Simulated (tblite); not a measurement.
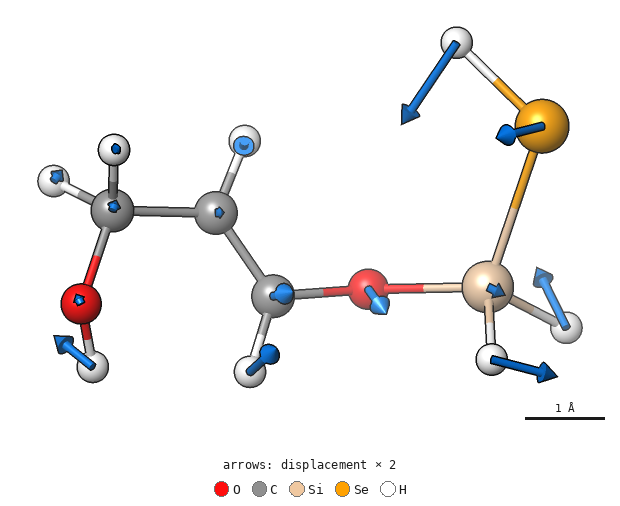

A relaxation of C3H8O2SeSi. The starting structure is drawn; blue arrows show the displacements, magnified 2 times. The two geometries are superimposed by the best rigid fit.

Style: ball-and-stick. Shown face on.

These are results of GFN2-xTB geometry optimisation, gas phase (tblite 0.8.0), not measurements. 

### Which element moves most?

Hydrogen: up to 0.67 Å, against 0.47 Å for selenium.

### What did the optimiser do to the structure, and how much energy did it gain?

Over 101 geometry steps the energy falls by 0.606 eV. The atom that moves furthest after the best rigid fit is an H atom (0.67 Å). By element the largest moves are H 0.67 Å, Se 0.47 Å, O 0.32 Å, C 0.26 Å, Si 0.13 Å. Near-neighbour distances that change, for instance: O–Si 1.715 → 1.617 Å, H–Se 1.526 → 1.435 Å, H–Si 1.492 → 1.450 Å, C–H 1.127 → 1.096 Å. Bond angles that change, for instance: Si–Se–H 113.9° → 95.5°, H–Si–H 105.7° → 117.3°, C–O–H 117.9° → 108.8°. Among other motions, groups turn about Se–Si by about 35°, O–Si by about 30°. Cost: 1.1 s on 1 thread of Arm Neoverse N1, on a shared host.
